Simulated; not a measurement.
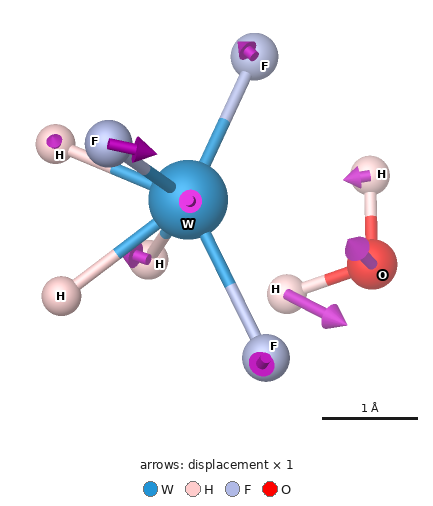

This is a relaxation of WH5OF3. The starting structure is drawn; purple arrows show the displacements, at their true length. The two geometries are superimposed by the best rigid fit.

Style: ball-and-stick. Shown from a free direction.

The run was meant to prepare an end point of a later path (reaction) calculation, from a guessed geometry; whether the relaxed structure still is that end point isn't judged here.

These are results of RKS PBE-D4/def2-SVP, not measurements. Settings: no spin polarisation; force threshold 0.03 eV/Å; at most 50 steps.

Question: What did the optimiser do to the structure, and how much energy did it gain?

Answer: Over 12 accepted moves (14 points after the start) the energy falls by 0.616 eV. The largest force component goes from 0.62 to 0.026 eV/Å. The line search rejected the trial steps at points 7, 11 of the run, counted from 0. The largest move after the best rigid fit is that of an H atom, 0.84 Å. By element the largest moves are H 0.84 Å, O 0.63 Å, F 0.54 Å, W 0.31 Å. Some distances before and after: O–W 3.124 → 2.270 Å, H–W 3.268 → 2.793 Å, H–W 3.008 → 2.808 Å, F–W 1.887 → 1.922 Å. New bonds form, among them: O–W (3.12 → 2.27 Å). Among the angles between lasting bonds that change: F–W–F 129.0° → 143.5°, F–W–F 108.6° → 100.3°, H–O–H 101.4° → 107.9°. The run took 41 s on 2 threads of Arm Neoverse V1, on a shared host, peak memory 0.15 GiB.
